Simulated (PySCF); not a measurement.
## C$_{3}$H$_{8}$OS: a changed input and its effect

System: C$_{3}$H$_{8}$OS.
Method of the first run: GIAO PBE0/pcSseg-1 NMR shielding, non-relativistic, gas phase (PySCF 2.14.0).

The geometry comes from this level: GFN2-xTB, NEB image 0 of 0 to 8. Text and figures count atoms from 1; the logs count them from 0 in places.

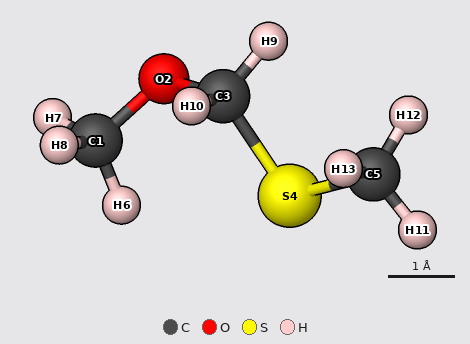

The structure (ball-and-stick view, seen at a tilt; atoms are numbered from 1 in the order of the input). Bond lengths as drawn: C–H 1.08 to 1.10 Å, C–O 1.37 to 1.41 Å and C–S 1.81 to 1.86 Å.

### Input file, the first run
```
{"job": {"kind": "nmr", "xc": "PBE0", "basis": "pcSseg-1", "pop": false}, "charge": 0, "multiplicity": 1}
C     -2.304000    -0.422300     0.045700
O     -1.263200    -0.823300    -0.818100
C     -0.100500    -0.109400    -0.666500
S      0.744400    -0.409300     0.960800
C      2.348600     0.306600     0.516300
H     -2.025500    -0.588200     1.091300
H     -3.166500    -1.034300    -0.207300
H     -2.544900     0.637500    -0.097500
H      0.588500    -0.443300    -1.444500
H     -0.262900     0.977300    -0.732800
H      2.967900     0.251900     1.404800
H      2.797400    -0.269800    -0.288100
H      2.216300     1.343200     0.218300
```

The first line tells a small driver script what to run in PySCF; the rest is the geometry in Å.

Command:
```bash
OMP_NUM_THREADS=1 python <driver script> task.json out
```

Hardware: 1 CPU thread, shared host.

### Output (the first run)
```
coarse grid: 10928 points
cycle   1  E = -592.0193874520  dE =  4.085e-01  |g| = 5.078e-01  |ddm| = 3.020e+00
cycle   2  E = -591.9787020956  dE =  4.069e-02  |g| = 7.123e-01  |ddm| = 9.581e-01
cycle   3  E = -592.0692418539  dE = -9.054e-02  |g| = 7.109e-02  |ddm| = 5.740e-01
cycle   4  E = -592.0701643169  dE = -9.225e-04  |g| = 2.512e-02  |ddm| = 8.552e-02
cycle   5  E = -592.0703038904  dE = -1.396e-04  |g| = 6.561e-03  |ddm| = 2.923e-02
cycle   6  E = -592.0703131496  dE = -9.259e-06  |g| = 2.612e-03  |ddm| = 7.685e-03
final grid: 99560 points
cycle   7  E = -592.1135319847  dE = -1.848e-05  |g| = 1.202e-02  |ddm| = 2.168e-02
cycle   8  E = -592.1135067592  dE =  2.523e-05  |g| = 1.661e-02  |ddm| = 1.805e-02
cycle   9  E = -592.1135604011  dE = -5.364e-05  |g| = 1.331e-03  |ddm| = 1.114e-02
cycle  10  E = -592.1135607683  dE = -3.672e-07  |g| = 1.552e-04  |ddm| = 1.199e-03
cycle  11  E = -592.1135607739  dE = -5.662e-09  |g| = 6.425e-05  |ddm| = 2.413e-04
cycle  12  E = -592.1135607749  dE = -9.943e-10  |g| = 1.938e-05  |ddm| = 6.931e-05
converged SCF energy = -592.1135607749

GIAO shielding tensors (ppm)
atom      isotropic    diamagn.    paramagn.     s11        s22        s33       span
  0 C      125.929     246.194    -120.265     92.327    104.276    181.184     88.857
  1 O      298.885     393.422     -94.536    252.529    305.863    338.263     85.734
  2 C      103.049     248.274    -145.225     56.744     99.662    152.741     95.997
  3 S      557.868    1057.948    -500.079    389.895    509.432    774.278    384.383
  4 C      170.419     250.975     -80.556    158.778    165.170    187.309     28.530
  5 H       27.978      30.064      -2.086     23.277     27.446     33.211      9.935
  6 H       27.912      28.115      -0.204     24.030     25.641     34.063     10.033
  7 H       28.578      29.443      -0.866     25.362     26.081     34.290      8.927
  8 H       27.012      31.134      -4.123     21.769     28.777     30.490      8.721
  9 H       26.999      31.839      -4.840     21.678     27.885     31.435      9.757
 10 H       29.728      28.927       0.801     24.742     26.679     37.763     13.020
 11 H       29.754      29.968      -0.213     24.215     27.797     37.251     13.035
 12 H       30.010      30.461      -0.450     24.451     27.866     37.715     13.264
```

For the second run the input was changed thus:
```diff
-C     -2.304000    -0.422300     0.045700
-O     -1.263200    -0.823300    -0.818100
-C     -0.100500    -0.109400    -0.666500
-S      0.744400    -0.409300     0.960800
-C      2.348600     0.306600     0.516300
-H     -2.025500    -0.588200     1.091300
-H     -3.166500    -1.034300    -0.207300
-H     -2.544900     0.637500    -0.097500
-H      0.588500    -0.443300    -1.444500
-H     -0.262900     0.977300    -0.732800
-H      2.967900     0.251900     1.404800
-H      2.797400    -0.269800    -0.288100
-H      2.216300     1.343200     0.218300
+C     -2.423300    -0.399600    -0.279800
+O     -1.218100    -1.031100     0.082600
+C     -0.135100    -0.158500     0.036300
+S      1.290500    -0.884700     0.913100
+C      2.539500     0.285900     0.291000
+H     -2.708600     0.358300     0.461000
+H     -3.184300    -1.175200    -0.319600
+H     -2.339200     0.081200    -1.262800
+H      0.181500     0.031100    -1.001600
+H     -0.374100     0.798700     0.525400
+H      3.477300     0.026600     0.768400
+H      2.631900     0.182800    -0.786700
+H      2.257500     1.301300     0.555100
```

What does this change do to the results?

With the same method and basis, the second run lies 2.0 kcal/mol higher. The LUMO goes from 0.76 to 0.82 eV. The dipole moment goes from 1.74 to 2.93 D. Of all shieldings, the largest change is that of O2, by +15.9 ppm. The number of SCF iterations is the same.

### Output (the second run)
```
coarse grid: 10928 points
cycle   1  E = -592.0125756840  dE =  4.039e-01  |g| = 5.245e-01  |ddm| = 3.032e+00
cycle   2  E = -591.9643629441  dE =  4.821e-02  |g| = 7.501e-01  |ddm| = 1.067e+00
cycle   3  E = -592.0666640221  dE = -1.023e-01  |g| = 6.516e-02  |ddm| = 6.349e-01
cycle   4  E = -592.0673942556  dE = -7.302e-04  |g| = 2.373e-02  |ddm| = 6.670e-02
cycle   5  E = -592.0675189852  dE = -1.247e-04  |g| = 6.512e-03  |ddm| = 2.431e-02
cycle   6  E = -592.0675285392  dE = -9.554e-06  |g| = 2.303e-03  |ddm| = 7.664e-03
final grid: 99560 points
cycle   7  E = -592.1103651744  dE = -1.717e-05  |g| = 1.214e-02  |ddm| = 2.285e-02
cycle   8  E = -592.1103371956  dE =  2.798e-05  |g| = 1.699e-02  |ddm| = 1.899e-02
cycle   9  E = -592.1103947298  dE = -5.753e-05  |g| = 1.230e-03  |ddm| = 1.189e-02
cycle  10  E = -592.1103950395  dE = -3.097e-07  |g| = 1.708e-04  |ddm| = 1.091e-03
cycle  11  E = -592.1103950463  dE = -6.787e-09  |g| = 5.114e-05  |ddm| = 2.421e-04
cycle  12  E = -592.1103950469  dE = -6.180e-10  |g| = 1.825e-05  |ddm| = 6.348e-05
converged SCF energy = -592.1103950469

GIAO shielding tensors (ppm)
atom      isotropic    diamagn.    paramagn.     s11        s22        s33       span
  0 C      124.897     244.572    -119.675     92.589     98.395    183.708     91.119
  1 O      314.748     394.330     -79.582    279.122    326.124    338.997     59.876
  2 C      103.198     248.455    -145.257     57.237     96.576    155.782     98.544
  3 S      545.179    1055.845    -510.666    406.703    442.256    786.576    379.873
  4 C      168.799     251.076     -82.277    155.171    163.921    187.305     32.134
  5 H       28.285      29.073      -0.789     24.466     26.213     34.175      9.709
  6 H       27.812      27.796       0.016     23.892     25.278     34.265     10.372
  7 H       28.527      29.276      -0.749     25.044     26.003     34.535      9.491
  8 H       27.512      32.432      -4.919     23.085     29.279     30.174      7.089
  9 H       27.359      32.313      -4.954     22.904     29.033     30.139      7.236
 10 H       29.841      28.404       1.437     25.064     26.645     37.814     12.750
 11 H       29.736      30.269      -0.534     24.457     27.753     36.998     12.542
 12 H       29.953      30.476      -0.523     24.738     27.775     37.345     12.607
```

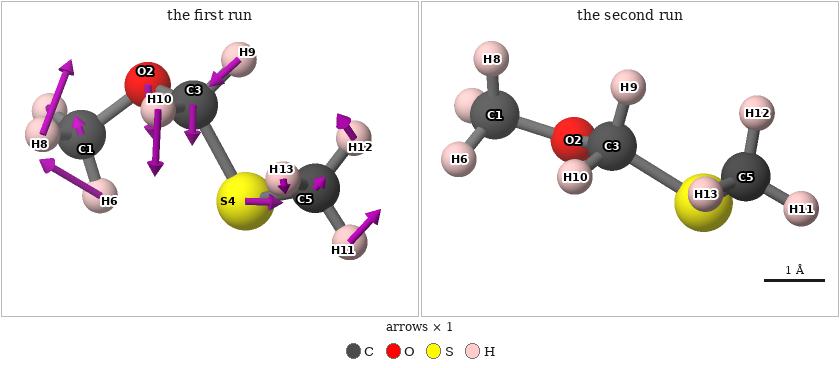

The two input geometries at one scale (ball-and-stick view, seen at a tilt). The pink arrows on the first give the shifts of the atoms after the best rigid fit, at true length. The largest move after the best rigid fit is that of an H atom, 1.41 Å. By element the largest moves are H 1.41 Å, O 0.99 Å, C 0.71 Å, S 0.66 Å. Among the contacts that change: C–S 1.858 → 1.824 Å, C–O 1.373 → 1.392 Å, C–S 1.812 → 1.821 Å.

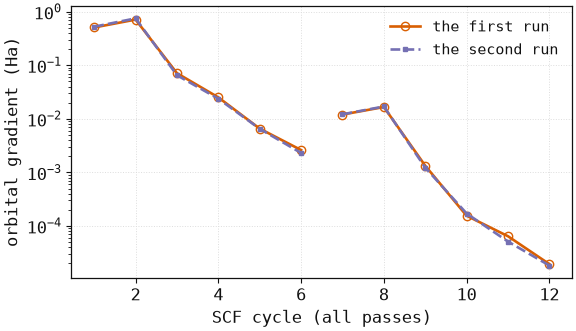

Convergence of the two runs: orbital gradient against the SCF cycle. A break in a curve parts two SCF passes (coarse and final grid). The first run takes 12 cycles in all, and the second run takes 12.

### The two runs side by side

```tsv
quantity	the first run	the second run
outcome	converged	converged
total energy (hartree)	−592.113561	−592.110395
HOMO (eV)	−6.31	−6.31
LUMO (eV)	0.76	0.82
dipole moment (D)	1.74	2.93
shielding of C1 (ppm)	125.9	124.9
shielding of O2 (ppm)	298.9	314.7
shielding of S4 (ppm)	557.9	545.2
shielding of C5 (ppm)	170.4	168.8
shielding of H6 (ppm)	28.0	28.3
shielding of H9 (ppm)	27.0	27.5
shielding of H10 (ppm)	27.0	27.4
SCF iterations	12	12
basis functions	132	132
wall time (shared host)	30 s	26 s
```

Hardware used for the timed runs behind this: one thread of Intel Xeon at 2.5 GHz. The machines were shared with other jobs.
